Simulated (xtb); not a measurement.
**Run report: Ge3H6O3, geometry relaxation (part 1 of 3)**

System: Ge3H6O3 (cyclo-(H2GeO)3).
Method: GFN2-xTB (xtb 6.7.1).

The geometry comes from this level: GFN2-xTB.

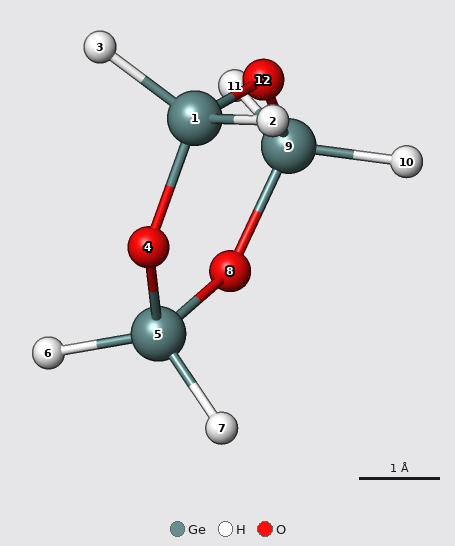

**Figure 1.** The input geometry (ball-and-stick view, seen at a tilt; atoms are numbered from 1 in the order of the input). Sticks mark near contacts.

**Input file (struc.xyz)**
```
12
start
Ge     0.628450    -1.186920    -1.254670
H      0.158230    -2.614110    -1.286980
H      1.634960    -0.755430    -2.283510
O      1.326660    -0.900700     0.319730
Ge     0.872050     0.185000     1.607530
H      1.983580     1.182480     1.775450
H      0.495270    -0.655060     2.796070
O     -0.551680     1.066270     1.110730
Ge    -1.500480     1.002050    -0.352840
H     -2.867390     0.492440     0.011780
H     -1.404520     2.348880    -1.012660
O     -0.775140    -0.164900    -1.430620
```

**File .CHRG**
```
0
```

**File .UHF**
```
0
```

Hardware: 1 thread of Intel Xeon @ 2.70GHz, 189 GiB of memory available, shared host.

Command:
```bash
xtb --gfn 2 -o vtight --parallel 1 -- struc.xyz | tee out.txt
```

**What the program printed**
```
* xtb version 6.7.1
   ID    Z sym.   atoms
    1   32 Ge     1, 5, 9
    2    1 H      2, 3, 6, 7, 10, 11
    3    8 O      4, 8, 12

           -------------------------------------------------
          |                Calculation Setup                |
           -------------------------------------------------

          program call               : xtb --gfn 2 -o vtight --parallel 1 -- struc.xyz
          coordinate file            : struc.xyz
          omp threads                :                     1

           -------------------------------------------------
          |                 G F N 2 - x T B                 |
           -------------------------------------------------

      * Hamiltonian:
        H0-scaling (s, p, d)           1.850000    2.230000    2.230000
        zeta-weighting                 0.500000
      * Dispersion:
        s8                             2.700000
        a1                             0.520000
        a2                             5.000000
        s9                             5.000000
      * Repulsion:
        kExp                           1.500000    1.000000
        rExp                           1.000000
      * Coulomb:
        alpha                          2.000000
        third order                    shell-resolved
        anisotropic                    true
        a3                             3.000000
        a5                             4.000000
        cn-shift                       1.200000
        cn-exp                         4.000000
        max-rad                        5.000000

          ...................................................
          :                      SETUP                      :
          :.................................................:
          :  # basis functions                  48          :
          :  # atomic orbitals                  45          :
          :  # shells                           21          :
          :  # electrons                        36          :
          :  max. iterations                   250          :
          :  Hamiltonian                  GFN2-xTB          :
          :  restarted?                      false          :
          :  GBSA solvation                  false          :
          :  PC potential                    false          :
          :  electronic temp.          300.0000000     K    :
          :  accuracy                    1.0000000          :
          :  -> integral cutoff          0.2500000E+02      :
          :  -> integral neglect         0.1000000E-07      :
          :  -> SCF convergence          0.1000000E-05 Eh   :
          :  -> wf. convergence          0.1000000E-03 e    :
          :  Broyden damping             0.4000000          :
          :  net charge                          0          :
          :  unpaired electrons                  0          :
          ...................................................

 iter      E             dE          RMSdq      gap      omega  full diag
   1    -21.0299781 -0.210300E+02  0.130E+01    5.53       0.0  T
   2    -21.1489081 -0.118930E+00  0.833E+00    7.45       1.0  T
   3    -21.0952138  0.536942E-01  0.440E+00    5.92       1.0  T
   4    -21.2471017 -0.151888E+00  0.391E-01    6.92       1.0  T
   5    -21.2470141  0.875913E-04  0.179E-01    6.94       1.0  T
   6    -21.2471275 -0.113368E-03  0.421E-02    6.92       1.0  T
   7    -21.2471315 -0.398785E-05  0.255E-02    6.92       1.1  T
   8    -21.2471331 -0.164895E-05  0.252E-03    6.92      11.5  T
   9    -21.2471331 -0.110039E-08  0.808E-04    6.92      35.7  T
  10    -21.2471331 -0.563709E-10  0.322E-04    6.92      89.6  T

   *** convergence criteria satisfied after 10 iterations ***

         #    Occupation            Energy/Eh            Energy/eV
      -------------------------------------------------------------
         1        2.0000           -0.7145338             -19.4435
       ...           ...                  ...                  ...
        12        2.0000           -0.4845985             -13.1866
        13        2.0000           -0.4845910             -13.1864
        14        2.0000           -0.4677225             -12.7274
        15        2.0000           -0.4676962             -12.7267
        16        2.0000           -0.4482070             -12.1963
        17        2.0000           -0.4481985             -12.1961
        18        2.0000           -0.4263801             -11.6024 (HOMO)
        19                         -0.1720313              -4.6812 (LUMO)
        20                         -0.1719330              -4.6785
        21                         -0.1405772              -3.8253
        22                         -0.1322375              -3.5984
        23                         -0.1320945              -3.5945
       ...                                ...                  ...
        45                          1.2534758              34.1088
      -------------------------------------------------------------
                  HL-Gap            0.2543489 Eh            6.9212 eV
             Fermi-level           -0.2992057 Eh           -8.1418 eV

 SCC (total)                   0 d,  0 h,  0 min,  0.020 sec
 SCC setup                      ...        0 min,  0.000 sec (  0.763%)
 Dispersion                     ...        0 min,  0.000 sec (  0.411%)
 classical contributions        ...        0 min,  0.000 sec (  0.139%)
 integral evaluation            ...        0 min,  0.004 sec ( 18.188%)
 iterations                     ...        0 min,  0.009 sec ( 44.392%)
 molecular gradient             ...        0 min,  0.007 sec ( 35.100%)
 printout                       ...        0 min,  0.000 sec (  0.931%)

         :::::::::::::::::::::::::::::::::::::::::::::::::::::
         ::                     SUMMARY                     ::
         :::::::::::::::::::::::::::::::::::::::::::::::::::::
         :: total energy             -21.183835246443 Eh    ::
         :: gradient norm              0.000590769903 Eh/a0 ::
         :: HOMO-LUMO gap              6.921185246740 eV    ::
         ::.................................................::
         :: SCC energy               -21.247110524679 Eh    ::
         :: -> isotropic ES            0.052739003850 Eh    ::
         :: -> anisotropic ES         -0.013872794604 Eh    ::
         :: -> anisotropic XC          0.000875685429 Eh    ::
         :: -> dispersion             -0.009950665743 Eh    ::
         :: repulsion energy           0.063275278237 Eh    ::
         :: add. restraining           0.000000000000 Eh    ::
         :: total charge              -0.000000000000 e     ::
         :::::::::::::::::::::::::::::::::::::::::::::::::::::

      -----------------------------------------------------------
     |                   =====================                   |
     |                        A N C O P T                        |
     |                   =====================                   |
     |               Approximate Normal Coordinate               |
     |                Rational Function Optimizer                |
      -----------------------------------------------------------
      -----------------------------------------------------------
     |                   =====================                   |
     |                        A N C O P T                        |
     |                   =====================                   |
     |               Approximate Normal Coordinate               |
     |                Rational Function Optimizer                |
      -----------------------------------------------------------

          ...................................................
          :                      SETUP                      :
          :.................................................:
          :   optimization level         verytight          :
          :   max. optcycles                   240          :
          :   ANC micro-cycles                  20          :
          :   degrees of freedom                30          :
          :.................................................:
          :   RF solver                   davidson          :
          :   write xtbopt.log                true          :
          :   linear?                        false          :
          :   energy convergence         0.1000000E-06 Eh   :
          :   grad. convergence          0.2000000E-03 Eh/α :
          :   maxmium RF displ.          1.0000000          :
          :   Hlow (freq-cutoff)         0.1000000E-01      :
          :   Hmax (freq-cutoff)         5.0000000          :
          :   S6 in model hess.         20.0000000          :
          ...................................................

generating ANC from exact Hessian ...
Using Lindh-Hessian (1995)
 Shifting diagonal of input Hessian by    5.4611413283831038E-003
 Lowest  eigenvalues of input Hessian
    0.000000    0.000000    0.000000    0.000000    0.000000    0.000000
    0.010000    0.010007    0.011290    0.019883    0.019892    0.020558
    0.020691    0.027503    0.027541    0.031611    0.031620    0.055474
 Highest eigenvalues
    0.632554    0.789547    0.790455    1.334099    1.335705    1.463722

........................................................................
.............................. CYCLE    1 ..............................
........................................................................

 iter      E             dE          RMSdq      gap      omega  full diag
   1    -21.2471331 -0.212471E+02  0.882E-05    6.92       0.0  T
   2    -21.2471331  0.201119E-10  0.104E-04    6.92     277.8  T
   3    -21.2471331 -0.553904E-10  0.174E-05    6.92    1656.0  T
     SCC iter.                  ...        0 min,  0.003 sec
     gradient                   ...        0 min,  0.007 sec
 * total energy  :   -21.1838352 Eh     change       -0.2414708E-09 Eh
   gradient norm :     0.0005910 Eh/α   predicted     0.0000000E+00 (-100.00%)
   displ. norm   :     0.0092895 α      lambda       -0.1123675E-05
   maximum displ.:     0.0067642 α      in ANC's #2, #1, #6, ...

........................................................................
.............................. CYCLE    2 ..............................
........................................................................

 iter      E             dE          RMSdq      gap      omega  full diag
   1    -21.2470517 -0.212471E+02  0.181E-02    6.92       0.0  T
   2    -21.2470517 -0.254478E-07  0.124E-02    6.92       2.3  T
   3    -21.2470516  0.137273E-06  0.506E-03    6.92       5.7  T
   4    -21.2470517 -0.121311E-06  0.208E-03    6.92      13.9  T
   5    -21.2470517 -0.244354E-07  0.437E-04    6.92      66.1  T
   6    -21.2470517 -0.338034E-09  0.184E-04    6.92     157.1  T
     SCC iter.                  ...        0 min,  0.005 sec
     gradient                   ...        0 min,  0.007 sec
 * total energy  :   -21.1838363 Eh     change       -0.1029864E-05 Eh
   gradient norm :     0.0003276 Eh/α   predicted    -0.5638256E-06 ( -45.25%)
   displ. norm   :     0.0106348 α      lambda       -0.6062068E-06
   maximum displ.:     0.0077921 α      in ANC's #2, #1, #6, ...

........................................................................
.............................. CYCLE    3 ..............................
........................................................................

 iter      E             dE          RMSdq      gap      omega  full diag
   1    -21.2470132 -0.212470E+02  0.156E-02    6.92       0.0  T
   2    -21.2470132 -0.239540E-08  0.103E-02    6.92       2.8  T
   3    -21.2470130  0.187472E-06  0.619E-03    6.92       4.7  T
   4    -21.2470132 -0.189200E-06  0.182E-03    6.92      15.8  T
   5    -21.2470132 -0.128331E-07  0.513E-04    6.92      56.2  T
   6    -21.2470132 -0.351754E-09  0.242E-04    6.92     119.5  T
     SCC iter.                  ...        0 min,  0.005 sec
     gradient                   ...        0 min,  0.007 sec
 * total energy  :   -21.1838369 Eh     change       -0.6535037E-06 Eh
   gradient norm :     0.0002397 Eh/α   predicted    -0.3040090E-06 ( -53.48%)
   displ. norm   :     0.0141271 α      lambda       -0.5454882E-06
   maximum displ.:     0.0104381 α      in ANC's #2, #1, #14, ...

........................................................................
.............................. CYCLE    4 ..............................
........................................................................

 iter      E             dE          RMSdq      gap      omega  full diag
   1    -21.2470069 -0.212470E+02  0.133E-02    6.92       0.0  T
   2    -21.2470069 -0.481561E-08  0.899E-03    6.92       3.2  T
   3    -21.2470069  0.594016E-07  0.341E-03    6.92       8.5  T
   4    -21.2470069 -0.574215E-07  0.109E-03    6.92      26.6  T
   5    -21.2470069 -0.581140E-08  0.322E-04    6.92      89.6  T
   6    -21.2470069  0.959801E-10  0.130E-04    6.92     221.6  T
     SCC iter.                  ...        0 min,  0.005 sec
     gradient                   ...        0 min,  0.007 sec
 * total energy  :   -21.1838375 Eh     change       -0.6007155E-06 Eh
   gradient norm :     0.0001785 Eh/α   predicted    -0.2730387E-06 ( -54.55%)
   displ. norm   :     0.0124958 α      lambda       -0.3017086E-06
   maximum displ.:     0.0092168 α      in ANC's #2, #1, #14, ...

........................................................................
.............................. CYCLE    5 ..............................
........................................................................

 iter      E             dE          RMSdq      gap      omega  full diag
   1    -21.2470296 -0.212470E+02  0.996E-03    6.92       0.0  T
   2    -21.2470296 -0.213943E-08  0.650E-03    6.92       4.4  T
   3    -21.2470296  0.482272E-08  0.116E-03    6.92      24.8  T
   4    -21.2470296 -0.511430E-08  0.491E-04    6.92      58.7  T
   5    -21.2470296 -0.659789E-09  0.256E-04    6.92     112.6  T
     SCC iter.                  ...        0 min,  0.005 sec
     gradient                   ...        0 min,  0.005 sec
 * total energy  :   -21.1838378 Eh     change       -0.3036013E-06 Eh
   gradient norm :     0.0001739 Eh/α   predicted    -0.1514942E-06 ( -50.10%)
   displ. norm   :     0.0068410 α      lambda       -0.9651812E-07
   maximum displ.:     0.0050617 α      in ANC's #2, #1, #14, ...

........................................................................
.............................. CYCLE    6 ..............................
........................................................................

 iter      E             dE          RMSdq      gap      omega  full diag
   1    -21.2470462 -0.212470E+02  0.527E-03    6.92       0.0  T
   2    -21.2470462 -0.924327E-09  0.338E-03    6.92       8.5  T
   3    -21.2470461  0.195688E-07  0.217E-03    6.92      13.3  T
   4    -21.2470462 -0.195744E-07  0.699E-04    6.92      41.3  T
   5    -21.2470462 -0.191454E-08  0.219E-04    6.92     131.6  T
     SCC iter.                  ...        0 min,  0.005 sec
     gradient                   ...        0 min,  0.007 sec
 * total energy  :   -21.1838379 Eh     change       -0.1023442E-06 Eh
   gradient norm :     0.0001497 Eh/α   predicted    -0.4862275E-07 ( -52.49%)
   displ. norm   :     0.0047310 α      lambda       -0.5291815E-07
   maximum displ.:     0.0035939 α      in ANC's #2, #1, #14, ...

........................................................................
.............................. CYCLE    7 ..............................
........................................................................

 iter      E             dE          RMSdq      gap      omega  full diag
   1    -21.2470537 -0.212471E+02  0.444E-03    6.92       0.0  T
   2    -21.2470537 -0.134931E-08  0.302E-03    6.92       9.5  T
   3    -21.2470537  0.804906E-08  0.125E-03    6.92      23.1  T
   4    -21.2470537 -0.712348E-08  0.521E-04    6.92      55.4  T
   5    -21.2470537 -0.156935E-08  0.108E-04    6.92     268.1  T
     SCC iter.                  ...        0 min,  0.005 sec
     gradient                   ...        0 min,  0.007 sec
 * total energy  :   -21.1838380 Eh     change       -0.5634062E-07 Eh
   gradient norm :     0.0001011 Eh/α   predicted    -0.2794263E-07 ( -50.40%)
   displ. norm   :     0.0027620 α      lambda       -0.2564137E-07
   maximum displ.:     0.0021651 α      in ANC's #2, #1, #14, ...

   *** GEOMETRY OPTIMIZATION CONVERGED AFTER 7 ITERATIONS ***
```

Time and hardware: the xtb run behind this (12 atoms in its input) took 0.2 s of wall time on one thread of Intel Xeon at 2.7 GHz. The machine was shared with other jobs, which can slow a run.
